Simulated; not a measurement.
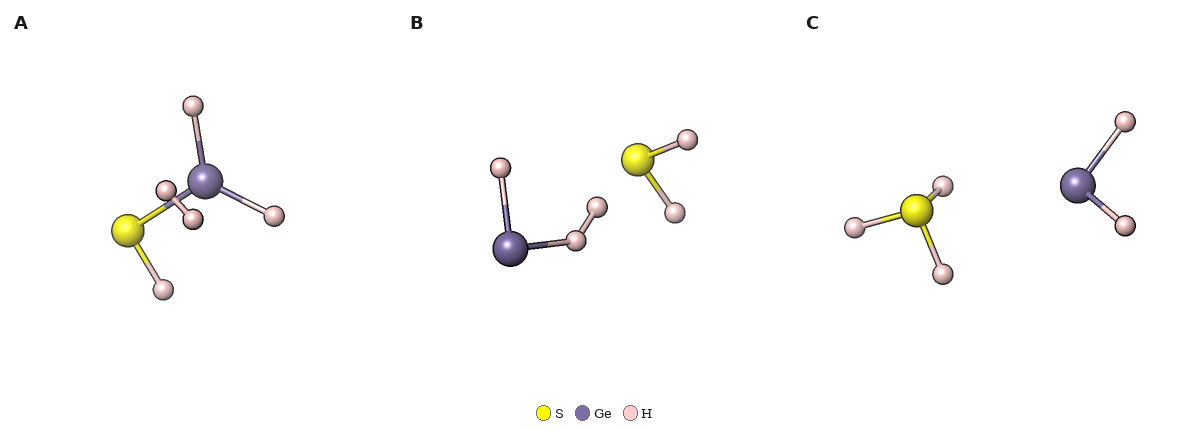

3 stationary structures of one formula. State: charge +1, singlet. Geometries: PBE0-D4/def2-TZVP. Electronic energies: PBE0-D4/def2-TZVP, without zero-point energy. No frequency run is at hand to confirm each as a minimum. Each is one conformer, not always the lowest.

Which is lowest in energy, and by how much?

A is lowest; B lies 123.5 kJ/mol above it, C lies 153.1 kJ/mol above it.

Time and hardware: 3 timed runs behind this (PBE0-D4/def2-TZVP; inputs of 7 atoms) needed 43 s to 2 min of wall time each, on 2 threads of AMD EPYC. The hosts were shared, and the program was a development build.
